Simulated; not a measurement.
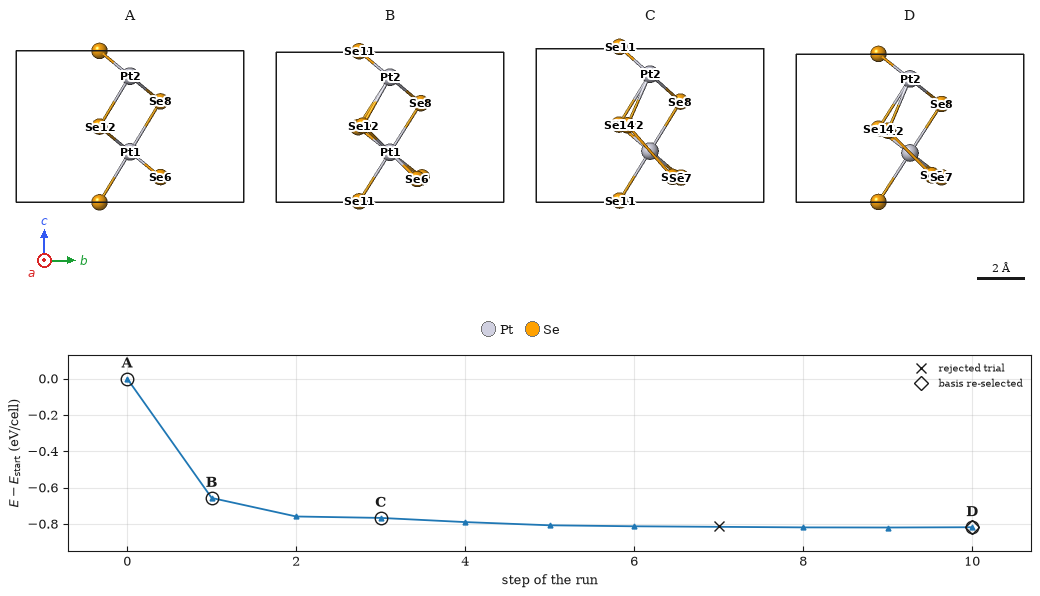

Frames of a relaxation of a wire of composition PtSe2, marked on the history of the run. Style: ball-and-stick. Shown: the cell of the calculation, with the vacuum cut short (origin shifted), along the a axis.

Case: armchair ribbon, 5 formula units a period.

Method: DFT PBE, scalar-relativistic, plane waves, PAW.

Input file:
```yaml
crystal:
  lattice:
    - [16.5, 0.0, 0.0]
    - [0.0, 11.9, 0.0]
    - [0.0, 0.0, 6.4924456621]
  atoms:
    - { symbol: Pt, position: [0.6135883409, 0.5, 0.3333333333] }
    - { symbol: Pt, position: [0.7271766819, 0.5, 0.8333333333] }
    - { symbol: Pt, position: [0.3864116591, 0.5, 0.3333333333] }
    - { symbol: Pt, position: [0.5, 0.5, 0.8333333333] }
    - { symbol: Pt, position: [0.2728233181, 0.5, 0.8333333333] }
    - { symbol: Se, position: [0.7271766819, 0.6099197191, 0.1666666667] }
    - { symbol: Se, position: [0.5, 0.6099197191, 0.1666666667] }
    - { symbol: Se, position: [0.6135883409, 0.6099197191, 0.6666666667] }
    - { symbol: Se, position: [0.2728233181, 0.6099197191, 0.1666666667] }
    - { symbol: Se, position: [0.3864116591, 0.6099197191, 0.6666666667] }
    - { symbol: Se, position: [0.6135883409, 0.3900802809, 0.0] }
    - { symbol: Se, position: [0.7271766819, 0.3900802809, 0.5] }
    - { symbol: Se, position: [0.3864116591, 0.3900802809, 0.0] }
    - { symbol: Se, position: [0.5, 0.3900802809, 0.5] }
    - { symbol: Se, position: [0.2728233181, 0.3900802809, 0.5] }
basis:
  ecutwfc: 420
kpoints:
  mp_grid: { grid: [1, 1, 5] }
hamiltonian:
  xc: pbe
scf:
  occupations: { method: gaussian, width: 0.05 }
output:
  forces: true
  stress: true
  eigenvalues: true
  populations: true
  write_density: true
  write_potential: true
  elf: true
  volumetric_format: npy
relax:
  adjacent_minimum: "off"
  f_tol: 0.02
  max_steps: 45
  cell: { fix: [a, b, alpha, beta, gamma], stress_tol: 0.03 }
```

Launched with:
```bash
dft run input.yaml --threads 4 --pin off --max-ram 11264MiB --backend cpu --events-out ev --progress --plain --runs-dir out
```

Q: Describe the path.

A: After 8 accepted moves (10 points after the start) the energy has fallen by 0.818 eV per cell of the calculation. The largest force component goes from 1.4 to 0.015 eV/Å. The line search rejected the trial step at point 7 of the run, counted from 0. At 1 point the geometry stayed and the basis and grid were re-selected for the new cell (energy shift of 1.5 meV per cell of the calculation at most each time). The largest moves relative to the structure's centre, 0.46 Å, are those of Se6, Se9, Se12 and Se15. Largest moves by element: Se 0.46 Å, Pt 0.10 Å. Along the periodic axis the drawn cell goes c 6.492 → 6.348 Å (−2.2 %). Near-neighbour distances that change, for instance: Se6–Se12 3.395 → 2.678 Å, Pt2–Se12 2.529 → 2.436 Å, Pt1–Se11 2.529 → 2.499 Å, Pt1–Se14 2.529 → 2.520 Å. Among the angles between lasting bonds that change: Se9–Pt3–Se15 84.3° → 63.8°, Se6–Pt2–Se12 180.0° → 163.2°, Se7–Pt3–Se15 180.0° → 168.3°. Energy changes below include the shifts from bases selected anew. From step 0 to 1: Pt atoms move most (0.19 Å), energy −0.657 eV per cell of the calculation. From step 1 to 3: Se atoms move most (0.25 Å), energy −0.110 eV per cell of the calculation. From step 3 to 10: Se atoms move most (0.14 Å), energy −51.3 meV per cell of the calculation.

A run of the PBE cell relaxation behind this (15 atoms in its input) took 91 s (wall time) on 4 threads of Intel Xeon 6975P-C (Granite Rapids), with a peak memory of 2.8 GiB. The host was shared, so the time is rough. The program was a development build.
